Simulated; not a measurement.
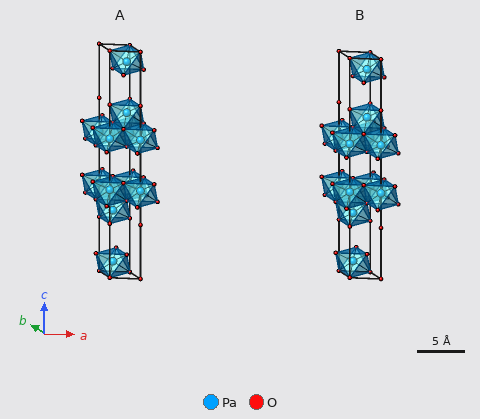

Two geometries of a crystal of Pa2O3 (built on the Bi2Te3 type), drawn at one scale. One is the start of a relaxation, the other its converged end. Style: polyhedral. Shown: the conventional cell (3 times the calculation's cell), slightly off an axis. Lengths and directions refer to the drawn axes.

Theory: DFT PBEsol, scalar-relativistic, plane waves, PAW. Settings: plane-wave cutoff 420 eV; k-point mesh 10 × 10 × 10; occupations gaussian; smearing width 0.05 eV; collinear spin; cell relaxed at fixed volume; force threshold 0.04 eV/Å; at most 40 steps.

> Which one is relaxed?

Structure B is the relaxed one. Case: volume 16.872 Å^3/atom. The largest moves relative to the cell, 0.12 Å, are those of O atoms. By element the largest moves are O 0.12 Å, Pa 0.07 Å. The drawn cell changes at constant volume: a = b 3.394 → 3.451 Å (+1.7 %), c 25.362 → 24.537 Å (−3.3 %). Some distances before and after: Pa–Pa 3.385 → 3.444 Å, O–Pa 2.397 → 2.438 Å, O–Pa 2.220 → 2.257 Å. The space group stays R-3m (No. 166). The energy falls by 25.5 meV per atom in 4 accepted moves (6 points after the start). The largest force component goes from 0.81 to 0.00083 eV/Å. Pressure: 9.47 GPa at the start and 0.00 GPa at the end. The line search rejected the trial step at point 4 of the run. The SCF was repeated once at an unchanged geometry on a basis and grid sized afresh for the cell, which shifted the energy by 0.5 meV per atom at most. The program noted that the starting moments weren't kept.

The PBEsol fixed-volume relaxation behind this (5 atoms in its input) took 4.8 min of wall time on 4 threads (processor not recorded). The program was a development build.
